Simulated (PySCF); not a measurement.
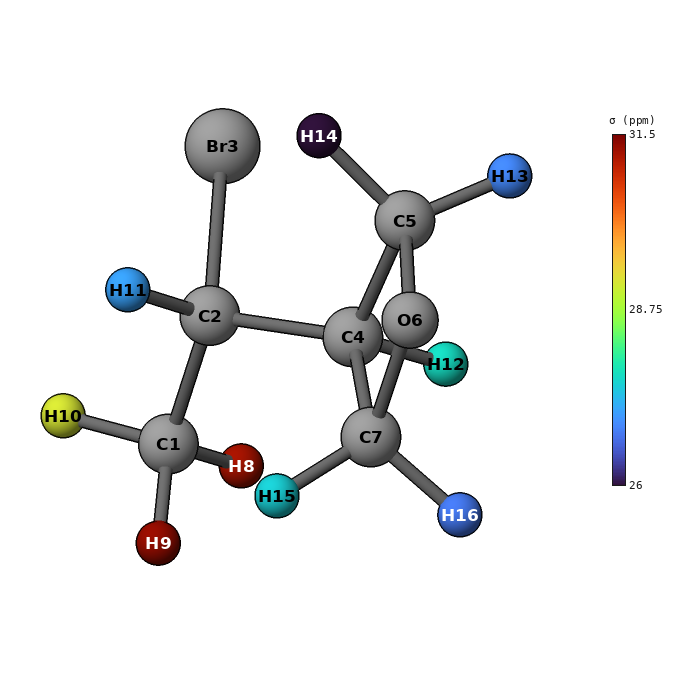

Atoms are coloured by their isotropic NMR shieldings (H only, the others grey). Geometry: a frame of a GFN2-xTB molecular-dynamics simulation, not a minimum. Properties computed with GIAO PBE0/pcSseg-1 NMR shielding, non-relativistic, gas phase (PySCF 2.14.0).

Give the isotropic NMR shieldings of the H atoms atom by atom.

```json
{"atom": "H8", "σ (ppm)": "31.20"}
{"atom": "H9", "σ (ppm)": "31.30"}
{"atom": "H10", "σ (ppm)": "29.18"}
{"atom": "H11", "σ (ppm)": "27.17"}
{"atom": "H12", "σ (ppm)": "27.73"}
{"atom": "H13", "σ (ppm)": "26.95"}
{"atom": "H14", "σ (ppm)": "26.01"}
{"atom": "H15", "σ (ppm)": "27.57"}
{"atom": "H16", "σ (ppm)": "26.82"}
```

Timing: the PBE0/pcSseg-1 NMR shielding run behind this (16 atoms in its input) took 77 s of wall time on one thread (processor not recorded).
